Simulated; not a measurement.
# CH3BCl (doublet): what the fields show

Input

```
crystal:
  periodic: [false, false, false]
  atoms:
    - {symbol: C, position_ang: [-0.474682, 0.080283, -0.667579]}
    - {symbol: B, position_ang: [0.523927, -0.095092, 0.460799]}
    - {symbol: Cl, position_ang: [-0.016952, 0.052914, 2.124063]}
    - {symbol: H, position_ang: [-1.524570, 0.297094, -0.493604]}
    - {symbol: H, position_ang: [-0.186749, -0.002624, -1.711400]}
    - {symbol: H, position_ang: [1.679027, -0.332574, 0.287724]}
basis:
  gaussian: {orbitals: def2-TZVPP}
magnetization: {spin_polarized: true, initial_magnetization: 1}
hamiltonian: {xc: pbe0, dispersion: d4}
output: {orbitals: {seedname: orbitals}}
```

Run with:

```sh
dft run in.yaml --threads 2 --pin off --events-out ev --progress --plain --max-ram 4352MiB
```

Geometry: PBE0-D4/def2-TZVP.

All numbers below come from an electronic-structure code, UKS PBE0-D4/def2-TZVPP.

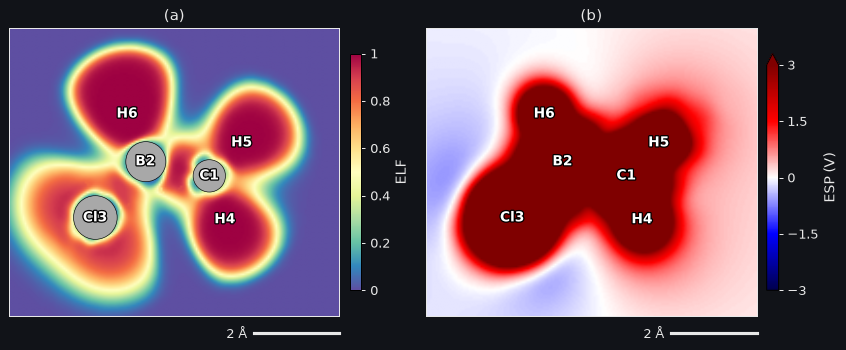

Figure 1. (a) electron localisation function; (b) electrostatic potential on the molecular plane. Grey discs cover the atomic cores in the ELF map.

### Interpret the plot.

- Atoms in the plane: C, B, Cl and H.
- C–B (1.52 Å): the ELF peaks at about 0.95 between the atoms (a covalent bond).
- B–Cl (1.76 Å): the ELF peaks at about 0.90 between the atoms, as expected for a shared but strongly polarised pair.
- C–H (1.09 Å): the ELF climbs to about 1 towards the hydrogen, as it does in any bond to H; an ordinary covalent bond to hydrogen.
- B–H (1.19 Å): the ELF climbs to about 1 towards the hydrogen; an ordinary covalent bond to hydrogen.
- The ELF also peaks beside Cl3, away from the bonds: non-bonding electrons, paired or unpaired.
- In this plane, outside the dense part of the molecule, the potential is most negative (−0.6 V) near Cl3.

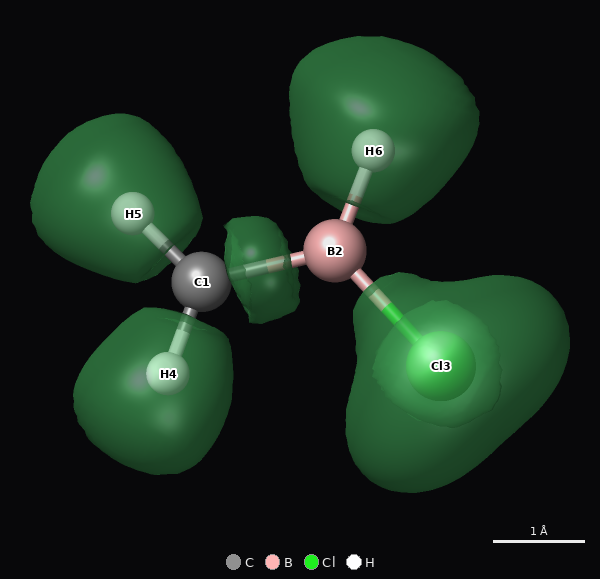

Figure 2. Isosurface of the ELF at 0.75 (green), seen across its widest extent. Core shells and regions of very low density are left out.

### Where are the electrons localised?

The ELF exceeds this value in one region between bonded B–C atoms (shared pairs), three regions around hydrogen nuclei and one region on Cl in which the atom's valence shell and bonds are merged.

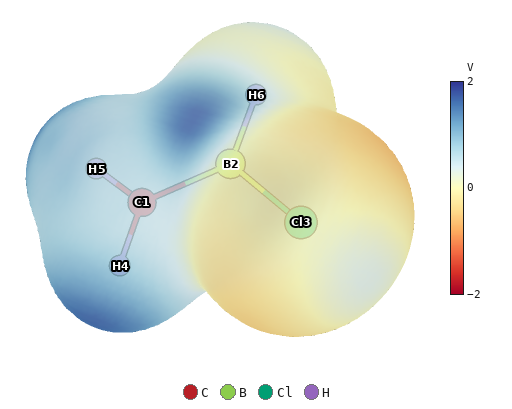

Figure 3. The molecular electrostatic potential painted on the density surface at 0.004 e/bohr³, seen at a tilt; red is negative and blue positive.

### Describe the electrostatic potential map.

The most negative region (about −0.6 V) lies over Cl3, the most positive (about +1.7 V) over B2, H4 and H5. Cl3 shows a σ-hole: about +0.4 V at the tip opposite its bond, against about −0.3 V on its flanks.

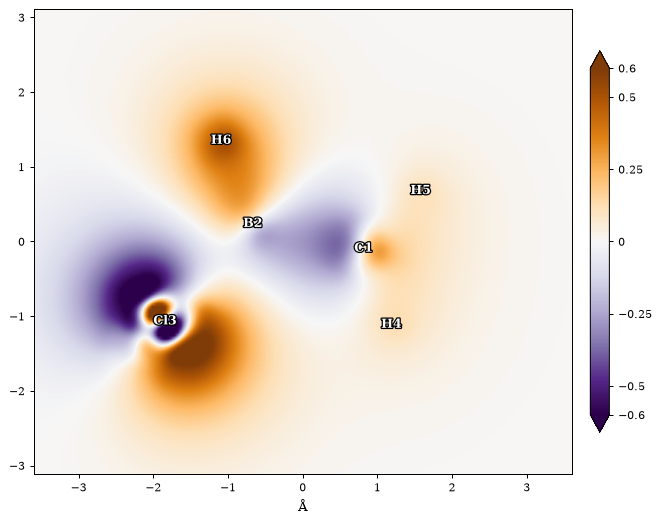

Figure 4. The HOMO−1 (α) on the molecular plane (values in Å⁻³ᐟ²; the overall sign is arbitrary).

### Where does this orbital lie, and at what energy?

By Hirshfeld shares it lies mainly on Cl3 (about 70 %), B2 (about 10 %), H6 (about 10 %) and C1 (about 5 %); it is symmetric in the molecular plane (an in-plane orbital: σ, lone-pair or in-plane π type); largely a lone pair of Cl3. Its energy is −8.61 eV.

Time and hardware: the PBE0-D4/def2-TZVPP run behind this (6 atoms in its input) took 4.4 s (wall time) on 2 threads of Arm Neoverse N1. The host was shared, so the time is rough. The program was a development build.
